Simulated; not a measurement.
**Geometry relaxation of CBr3F (charge +1)**

CBr3F, charge +1, multiplicity 2, computed with HF/STO-3G, UHF.

The geometry was optimised with HF/STO-3G. Figures and captions count atoms from 1; the log counts them from 0 in places.

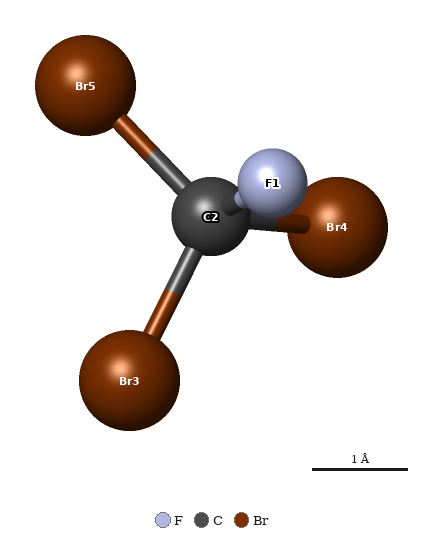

*The structure as given in the input (ball-and-stick view, seen at a tilt; atoms are numbered from 1 in the order of the input).*

Bond lengths as drawn: Br–C 1.95 Å and C–F 1.37 Å.

### Input
```yaml
crystal:
  periodic: [false, false, false]
  atoms:
    - {symbol: F, position_ang: [1.219428, -0.792880, 0.081415]}
    - {symbol: C, position_ang: [0.072516, -0.047150, 0.004844]}
    - {symbol: Br, position_ang: [-0.983300, -0.402087, 1.605516]}
    - {symbol: Br, position_ang: [-0.891601, -0.590396, -1.600851]}
    - {symbol: Br, position_ang: [0.582947, 1.832523, -0.090923]}
basis:
  gaussian: {orbitals: STO-3G}
hamiltonian: {xc: hf}
magnetization: {spin_polarized: true, initial_magnetization: 1}
relax: {}
total_charge: 1
```

Machine: 1 thread of Arm Neoverse V2, 24 GiB of memory available, shared host.

Command:
```bash
dft run job.yaml --threads 1 --pin off --max-ram 3480MiB --events-out events.jsonl --progress --plain --runs-dir runs
```

### Output
```
The last accepted step is kept in runs//last_step.txt (removed where the run ends without a failure and the disk answers)
Functional definition: HF
  name "HF"
  exchange = exact_x
  correlation = 0
711 factors; integrals over basis functions are off by at most 7.3e-6 eV
mean field evaluation 1: about -211401.8067 eV, gradient 3.0e1 eV
mean field evaluation 2: about -211401.9165 eV, gradient 3.0e1 eV
mean field evaluation 4: about -211408.1913 eV, gradient 1.3e0 eV
mean field evaluation 8: about -211408.2218 eV, gradient 5.2e-2 eV
mean field evaluation 16: about -211408.8145 eV, gradient 3.3e-2 eV
mean field evaluation 32: about -211408.7473 eV, gradient 1.6e-1 eV
mean field evaluation 64: about -211408.3794 eV, gradient 1.4e0 eV
mean field evaluation 96: about -211408.7822 eV, gradient 2.8e-1 eV
mean field evaluation 128: about -211407.7657 eV, gradient 4.0e-1 eV
mean field evaluation 160: about -211407.4988 eV, gradient 1.5e0 eV
mean field evaluation 192: about -211408.2172 eV, gradient 2.9e-6 eV
mean field evaluation 224: about -211408.6473 eV, gradient 1.2e-1 eV
mean field evaluation 256: about -211408.7737 eV, gradient 3.7e-1 eV
mean field evaluation 288: about -211408.7911 eV, gradient 1.0e-1 eV
mean field -211408.80961947 eV, -7769.1304554777 hartree, gradient 3.3e-6 eV, S^2 0.755411; 7 other end points of the search recorded, 0 dependent functions left out
the calculation of the forces begins
reference -211408.80961947 eV, -7769.1304554777 hartree; 60, 59 occupied and 4, 5 virtual orbitals, 711 factors
relax step   1: F+E_penalty+E_count = -211408.80961947 eV  Δ(F+E_penalty+E_count) = +0.000e0 eV  max|allowed force component| = 3.456e0 eV/Å  Δτ_max = 0.0000 Å  (497 SCF iters, accepted)
these checks for a lower state are left out or cut short: starts, cluster_reference, orbital_swaps, neighbouring_geometries, increment
711 factors; integrals over basis functions are off by at most 7.3e-6 eV
mean field evaluation 320: about -211408.2479 eV, gradient 6.6e0 eV
mean field -211409.05057973 eV, -7769.1393106039 hartree, gradient 3.8e-7 eV, S^2 0.756198; 0 other end points of the search recorded, 0 dependent functions left out
the calculation of the forces begins
reference -211409.05057973 eV, -7769.1393106039 hartree; 60, 59 occupied and 4, 5 virtual orbitals, 711 factors
relax step   2: F+E_penalty+E_count = -211409.05057973 eV  Δ(F+E_penalty+E_count) = -2.410e-1 eV  max|allowed force component| = 1.539e0 eV/Å  Δτ_max = 0.1446 Å  (69 SCF iters, accepted)
these checks for a lower state are left out or cut short: starts, cluster_reference, orbital_swaps, neighbouring_geometries, increment
711 factors; integrals over basis functions are off by at most 8.6e-6 eV
mean field -211409.28513746 eV, -7769.1479304416 hartree, gradient 7.8e-8 eV, S^2 0.760622; 0 other end points of the search recorded, 0 dependent functions left out
the calculation of the forces begins
reference -211409.28513746 eV, -7769.1479304416 hartree; 60, 59 occupied and 4, 5 virtual orbitals, 711 factors
relax step   3: F+E_penalty+E_count = -211409.28513746 eV  Δ(F+E_penalty+E_count) = -2.346e-1 eV  max|allowed force component| = 1.241e0 eV/Å  Δτ_max = 0.1574 Å  (77 SCF iters, accepted)
these checks for a lower state are left out or cut short: starts, cluster_reference, orbital_swaps, neighbouring_geometries, increment
711 factors; integrals over basis functions are off by at most 9.0e-6 eV
mean field evaluation 352: about -211409.3283 eV, gradient 1.5e-5 eV
mean field -211409.32829381 eV, -7769.1495164080 hartree, gradient 6.7e-6 eV, S^2 0.761625; 0 other end points of the search recorded, 0 dependent functions left out
the calculation of the forces begins
reference -211409.32829381 eV, -7769.1495164080 hartree; 60, 59 occupied and 4, 5 virtual orbitals, 711 factors
relax step   4: F+E_penalty+E_count = -211409.32829381 eV  Δ(F+E_penalty+E_count) = -4.316e-2 eV  max|allowed force component| = 9.140e-1 eV/Å  Δτ_max = 0.0488 Å  (49 SCF iters, accepted)
these checks for a lower state are left out or cut short: starts, cluster_reference, orbital_swaps, neighbouring_geometries, increment
711 factors; integrals over basis functions are off by at most 9.2e-6 eV
mean field -211409.34224841 eV, -7769.1500292300 hartree, gradient 3.7e-8 eV, S^2 0.761670; 0 other end points of the search recorded, 0 dependent functions left out
the calculation of the forces begins
reference -211409.34224841 eV, -7769.1500292300 hartree; 60, 59 occupied and 4, 5 virtual orbitals, 711 factors
relax step   5: F+E_penalty+E_count = -211409.34224841 eV  Δ(F+E_penalty+E_count) = -1.395e-2 eV  max|allowed force component| = 3.900e-1 eV/Å  Δτ_max = 0.0270 Å  (74 SCF iters, accepted)
these checks for a lower state are left out or cut short: starts, cluster_reference, orbital_swaps, neighbouring_geometries, increment
711 factors; integrals over basis functions are off by at most 9.2e-6 eV
mean field -211409.34476699 eV, -7769.1501217864 hartree, gradient 3.8e-8 eV, S^2 0.761495; 0 other end points of the search recorded, 0 dependent functions left out
the calculation of the forces begins
reference -211409.34476699 eV, -7769.1501217864 hartree; 60, 59 occupied and 4, 5 virtual orbitals, 711 factors
relax step   6: F+E_penalty+E_count = -211409.34476699 eV  Δ(F+E_penalty+E_count) = -2.519e-3 eV  max|allowed force component| = 3.394e-2 eV/Å  Δτ_max = 0.0131 Å  (75 SCF iters, accepted)
these checks for a lower state are left out or cut short: starts, cluster_reference, orbital_swaps, neighbouring_geometries, increment
711 factors; integrals over basis functions are off by at most 9.2e-6 eV
mean field evaluation 384: about -211409.3449 eV, gradient 1.2e-4 eV
mean field -211409.34486072 eV, -7769.1501252307 hartree, gradient 4.0e-8 eV, S^2 0.761570; 0 other end points of the search recorded, 0 dependent functions left out
the calculation of the forces begins
reference -211409.34486072 eV, -7769.1501252307 hartree; 60, 59 occupied and 4, 5 virtual orbitals, 711 factors
relax step   7: F+E_penalty+E_count = -211409.34486072 eV  Δ(F+E_penalty+E_count) = -9.372e-5 eV  max|allowed force component| = 2.939e-2 eV/Å  Δτ_max = 0.0063 Å  (77 SCF iters, accepted)
these checks for a lower state are left out or cut short: starts, cluster_reference, orbital_swaps, neighbouring_geometries, increment
711 factors; integrals over basis functions are off by at most 9.2e-6 eV
mean field -211409.34489942 eV, -7769.1501266529 hartree, gradient 6.9e-6 eV, S^2 0.761550; 0 other end points of the search recorded, 0 dependent functions left out
the calculation of the forces begins
reference -211409.34489942 eV, -7769.1501266529 hartree; 60, 59 occupied and 4, 5 virtual orbitals, 711 factors
relax step   8: F+E_penalty+E_count = -211409.34489942 eV  Δ(F+E_penalty+E_count) = -3.870e-5 eV  max|allowed force component| = 2.439e-3 eV/Å  Δτ_max = 0.0011 Å  (44 SCF iters, accepted)
711 factors; integrals over basis functions are off by at most 9.2e-6 eV
mean field evaluation 416: about -211408.5472 eV, gradient 2.5e0 eV
mean field evaluation 448: about -211409.3160 eV, gradient 1.4e-1 eV
mean field evaluation 480: about -211403.8614 eV, gradient 8.5e0 eV
mean field evaluation 512: about -211406.2670 eV, gradient 2.1e1 eV
mean field evaluation 544: about -211404.2583 eV, gradient 9.7e0 eV
mean field evaluation 576: about -211405.2552 eV, gradient 3.2e0 eV
mean field evaluation 608: about -211408.6185 eV, gradient 1.5e0 eV
```

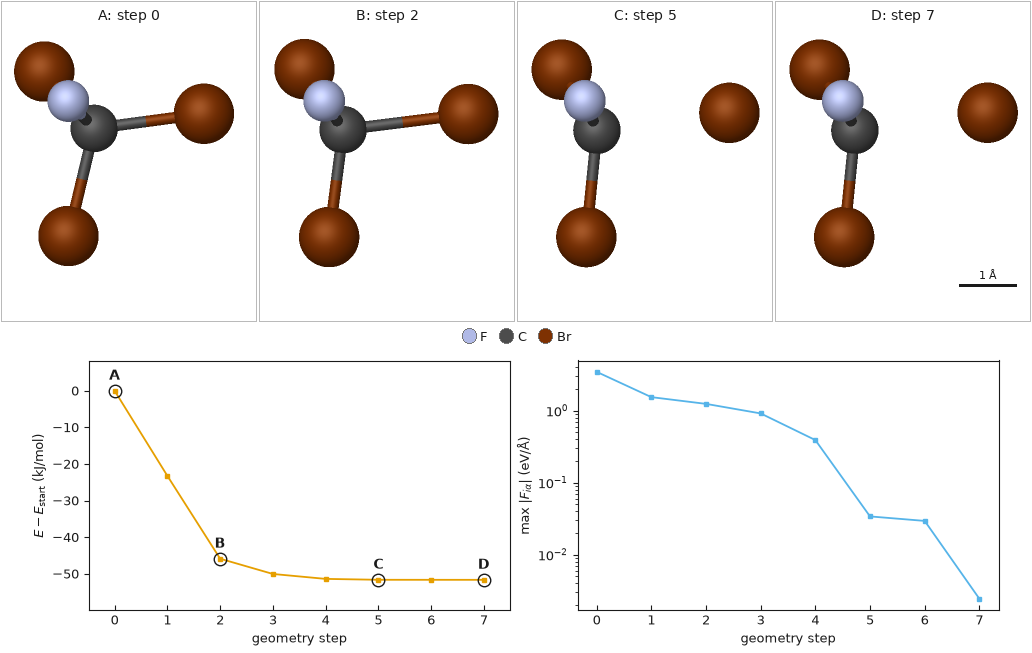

*Frames of the relaxation (ball-and-stick view, seen at a tilt) above the curves, on which the letters mark them (the first geometry is step 0 here and step 1 in the log).*

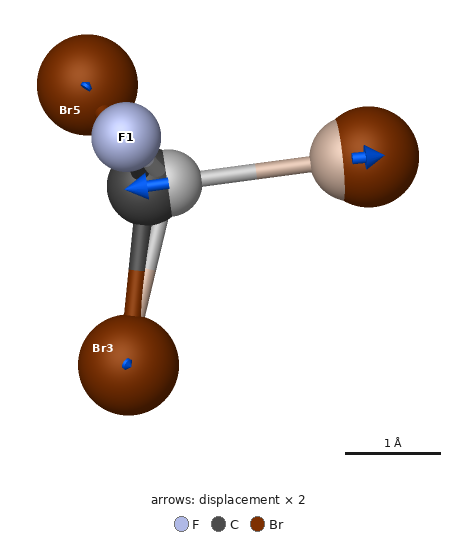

*Start (faint) and end (solid) with the displacements as blue arrows, magnified 2 times (ball-and-stick view, seen at a tilt). The two geometries are laid on each other by the best rigid fit.*

The energy falls by 51.6 kJ/mol in 7 geometry steps. The largest force component goes from 3.5 to 0.0024 eV/Å. The atom that moves furthest after the best rigid fit is C2 (0.24 Å). Largest moves by element: C 0.24 Å, Br 0.17 Å, F 0.01 Å. Distances before and after: C2–Br4 1.950 → 2.360 Å, C2–Br3 1.950 → 1.892 Å, F1–C2 1.370 → 1.326 Å. Among the angles that change: Br3–C2–Br5 110.9° → 119.7°, F1–C2–Br3 108.0° → 114.4°. (Atoms are counted from 1 in the order of the input.)

```
mean field -211409.34489942 eV, -7769.1501266529 hartree, gradient 6.9e-6 eV, S^2 0.761550; 5 other end points of the search recorded, 0 dependent functions left out
the calculation of the forces begins
reference -211409.34489942 eV, -7769.1501266529 hartree; 60, 59 occupied and 4, 5 virtual orbitals, 711 factors
Total energy: -211409.34489942 eV, -7769.1501266529 hartree
Atom 0 at     1.217309    -0.801283     0.068401 Å, force     0.001126    -0.001399    -0.000800 eV/Å
Atom 1 at     0.186124     0.021743     0.200479 Å, force    -0.000385     0.002121     0.002439 eV/Å
Atom 2 at    -1.003318    -0.435076     1.599051 Å, force    -0.000709    -0.000994    -0.000258 eV/Å
Atom 3 at    -0.991598    -0.625646    -1.739612 Å, force    -0.000201     0.000011    -0.000172 eV/Å
Atom 4 at     0.591473     1.840271    -0.128318 Å, force     0.000168     0.000260    -0.001209 eV/Å
Dipole moment:     0.002386    -0.192992    -0.252012 e Å
```

### Trajectory as extended XYZ (Å, eV, eV/Å), 8 frames, from step=1 to step=8
```
5
Properties=species:S:1:pos:R:3:forces:R:3 step=1 energy=-211408.80962
F     1.2194   -0.7929    0.0814   -0.5197  -0.0007  -0.4806
C     0.0725   -0.0471    0.0048    2.2880   1.0201   3.4560
Br   -0.9833   -0.4021    1.6055   -0.2244  -0.1699  -0.5226
Br   -0.8916   -0.5904   -1.6009   -1.2724  -0.6124  -1.9813
Br    0.5829    1.8325   -0.0909   -0.2716  -0.2372  -0.4715
5
Properties=species:S:1:pos:R:3:forces:R:3 step=2 energy=-211409.05058
F     1.2457   -0.8212    0.0684   -0.9067   0.8979   0.3455
C     0.1442   -0.0071    0.1239    1.2414  -0.1074   1.0046
Br   -1.0662   -0.4997    1.5759    0.7074   0.4477  -0.3491
Br   -0.9142   -0.5358   -1.5498   -0.9302  -0.5168  -1.5395
Br    0.5904    1.8638   -0.2184   -0.1119  -0.7214   0.5384
5
Properties=species:S:1:pos:R:3:forces:R:3 step=3 energy=-211409.28514
F     1.2528   -0.7987    0.1046   -1.2228   0.6328  -0.2955
C     0.1503   -0.0005    0.1382    1.2408  -0.4635   0.5352
Br   -1.0094   -0.4480    1.5855   -0.0163   0.0305  -0.0648
Br   -0.9838   -0.5869   -1.6814    0.0608  -0.1642  -0.1602
Br    0.5900    1.8341   -0.1469   -0.0626  -0.0356  -0.0147
5
Properties=species:S:1:pos:R:3:forces:R:3 step=4 energy=-211409.32829
F     1.2242   -0.8052    0.0696   -0.7720   0.5529   0.0155
C     0.1595    0.0186    0.1717    0.9140  -0.5836   0.0753
Br   -1.0007   -0.4334    1.6005   -0.0749  -0.0108  -0.0071
Br   -0.9753   -0.6196   -1.7166   -0.0315  -0.0037  -0.0340
Br    0.5924    1.8396   -0.1251   -0.0356   0.0452  -0.0496
5
Properties=species:S:1:pos:R:3:forces:R:3 step=5 energy=-211409.34225
F     1.2176   -0.8032    0.0661   -0.3142   0.2560   0.0471
C     0.1757    0.0231    0.1927    0.3900  -0.2993  -0.0342
Br   -1.0025   -0.4358    1.6002   -0.0311   0.0082   0.0100
Br   -0.9838   -0.6247   -1.7312   -0.0279   0.0064  -0.0174
Br    0.5930    1.8405   -0.1279   -0.0167   0.0287  -0.0055
5
Properties=species:S:1:pos:R:3:forces:R:3 step=6 energy=-211409.34477
F     1.2180   -0.8014    0.0688    0.0332  -0.0209   0.0031
C     0.1866    0.0208    0.1997   -0.0339   0.0199  -0.0051
Br   -1.0045   -0.4361    1.5970    0.0008  -0.0005   0.0207
Br   -0.9905   -0.6229   -1.7349   -0.0114  -0.0132  -0.0279
Br    0.5905    1.8396   -0.1306    0.0114   0.0147   0.0092
5
Properties=species:S:1:pos:R:3:forces:R:3 step=7 energy=-211409.34486
F     1.2172   -0.8013    0.0683   -0.0011   0.0001  -0.0008
C     0.1860    0.0216    0.2002   -0.0092   0.0182   0.0154
Br   -1.0036   -0.4354    1.6000    0.0165   0.0071  -0.0251
Br   -0.9916   -0.6261   -1.7402    0.0028   0.0040   0.0079
Br    0.5920    1.8412   -0.1283   -0.0091  -0.0294   0.0026
5
Properties=species:S:1:pos:R:3:forces:R:3 step=8 energy=-211409.34490
F     1.2173   -0.8013    0.0684    0.0011  -0.0014  -0.0008
C     0.1861    0.0217    0.2005   -0.0004   0.0021   0.0024
Br   -1.0033   -0.4351    1.5991   -0.0007  -0.0010  -0.0003
Br   -0.9916   -0.6256   -1.7396   -0.0002   0.0000  -0.0002
Br    0.5915    1.8403   -0.1283    0.0002   0.0003  -0.0012
```

### Results in brief

- outcome: converged
- total energy: −7769.150127 hartree
- basis functions: 64
- largest force: 0.003 eV/Å
- ⟨S²⟩: 0.762
- SCF solution under orbital rotations: stable
- wall time: 88 s
- peak memory: 0.29 GiB
